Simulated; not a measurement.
# Ge (lonsdaleite (2H) type): optics inputs, tried as typed

Aim: run 1 optics input for Ge (lonsdaleite (2H) type) as typed, and read from each log whether it ends well.

Method: plane waves, PAW; settings as the input shows.

## Step 1: The starting structure

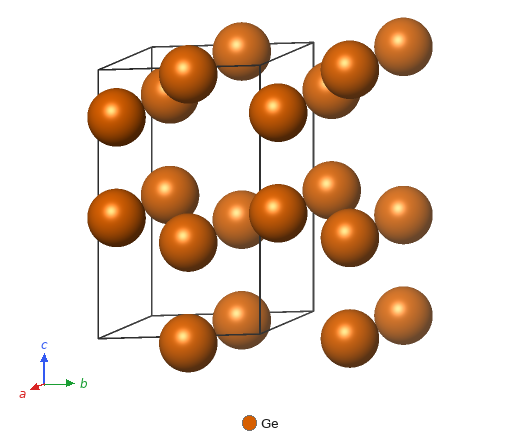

The starting structure, seen slightly off an axis (germanium orange). 2×2×1 cells are drawn. Atoms on the faces are drawn again on the opposite ones.

Structure file:

```
CELL_PARAMETERS angstrom
3.99762 0.00000 0.00000
-1.99881 3.46204 0.00000
0.00000 0.00000 6.59282
ATOMIC_POSITIONS crystal
Ge 0.33333 0.66667 0.00037
Ge 0.66667 0.33333 0.50037
Ge 0.33333 0.66667 0.37463
Ge 0.66667 0.33333 0.87463
```

The cell was relaxed beforehand with r2SCAN; those runs aren't shown.

For scale, an earlier run with the standard settings (PBE, 6×6×4, gaussian width 0.1 eV, scissors 0 eV) gave tallest peak of ε₂: 38.8 at 3.10 eV.

## Step 2: Try 1

File input.yaml:

```yaml
crystal:
  lattice:
    - [3.9976152109, 0.0, 0.0]
    - [-1.9988076054, 3.4620363272, 0.0]
    - [0.0, 0.0, 6.5928195187]
  atoms:
    - { symbol: Ge, position: [0.3333333333, 0.6666666667, 0.000369599] }
    - { symbol: Ge, position: [0.6666666667, 0.3333333333, 0.500369599] }
    - { symbol: Ge, position: [0.3333333333, 0.6666666667, 0.374630401] }
    - { symbol: Ge, position: [0.6666666667, 0.3333333333, 0.874630401] }
kpoints:
  mp_grid: { grid: [6, 6, 4] }
hamiltonian:
  xc: lda
scf:
  occupations: { method: fermi_dirac, width: 0.02 }
output:
  optics:
    e_range: [0, 6]
    de: 0.1
    sigma: 0.4
    scissors: 0
    scheme: gaussian
    drude_damping: 0.05
    bands: scf
    eta: 0.1
```

Launch:

```bash
dft run input.yaml --threads 4 --pin off --max-ram 3686MiB --backend cpu --events-out ev --progress --plain --runs-dir out
```

The log of the run:

```text
Error: YAML parse error: error: line 26 column 5: unknown field `eta`, expected one of e_range, de, sigma, scheme, scissors, drude_damping, nscf_kmesh, kdotp_interpolation, bands, direct_gap_floor, off_mesh_gap_check, smearing_carriers
  --> <input>:26:5
   |
24 |     drude_damping: 0.05
25 |     bands: scf
26 |     eta: 0.1
   |     ^ unknown field `eta`, expected one of e_range, de, sigma, scheme, scissors, drude_damping, nscf_kmesh, kdotp_interpolation, bands, direct_gap_floor, off_mesh_gap_check, smearing_carriers
27 | checkpoint: { write: ck, compress: false, write_wavefunctions: false,…
   |
```

Run time: 0.02 s. Hardware: 4 threads of Arm Neoverse V1, shared host; peak memory 0.022 GiB.

Diagnosis: Refused before any calculation. Optics has no key eta. Cure: remove it; the width is sigma.

## Step 3: How the runs ended

```tsv
try	settings	ended	fault	time
1	LDA, 6×6×4, gaussian width 0.4 eV, scissors 0 eV	refused	optics has no key eta	0.02 s
```

In words: 1 refused. No run passed without a fault or warning, so no result is quoted.
